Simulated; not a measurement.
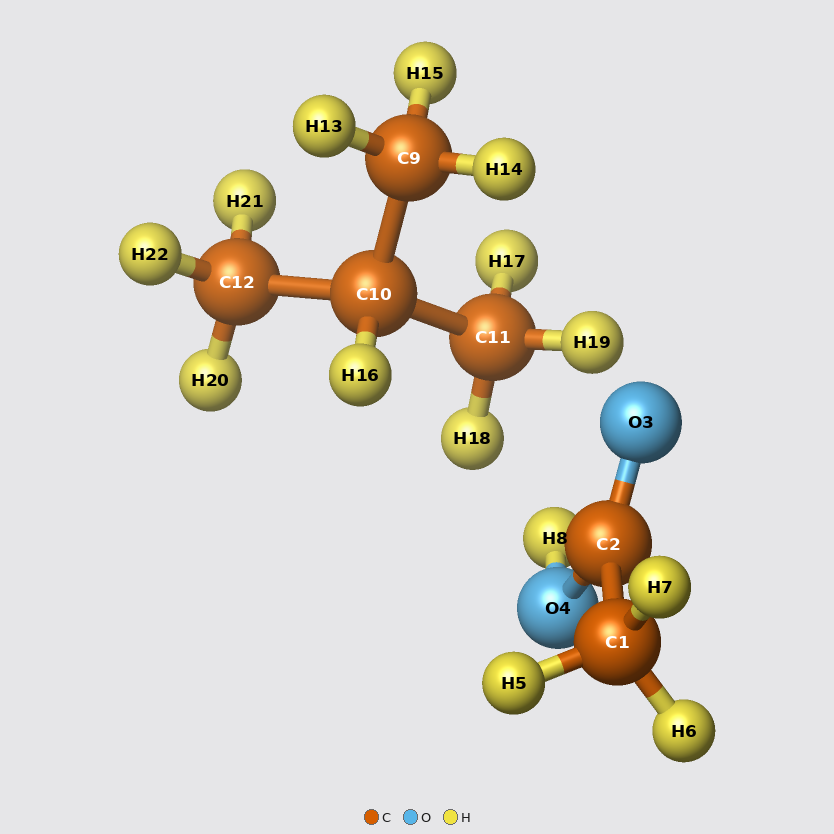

Numbered structure. Computed geometry: PBE0-D4/def2-TZVP optimisation. No frequency run is at hand to confirm it as a minimum.

What are the angles C1–C2–O3, C1–C2–O4, C9–C10–C11, C9–C10–C12, C10–C9–H13, C10–C9–H15, C10–C11–H18, C10–C11–H19, C10–C12–H20, C10–C12–H21, C10–C12–H22, C11–C10–H16?

```
      angle  degrees
   C1–C2–O3    125.7
   C1–C2–O4    111.7
 C9–C10–C11    110.6
 C9–C10–C12    111.5
 C10–C9–H13    111.2
 C10–C9–H15    110.6
C10–C11–H18    111.7
C10–C11–H19    111.2
C10–C12–H20    111.6
C10–C12–H21    110.6
C10–C12–H22    111.3
C11–C10–H16    108.3
```

Run time: the PBE0-D4/def2-TZVP relaxation behind this took 36 s (wall time) on one NVIDIA H100 GPU, with 6 threads (processor not recorded). Shared GPU; development build.
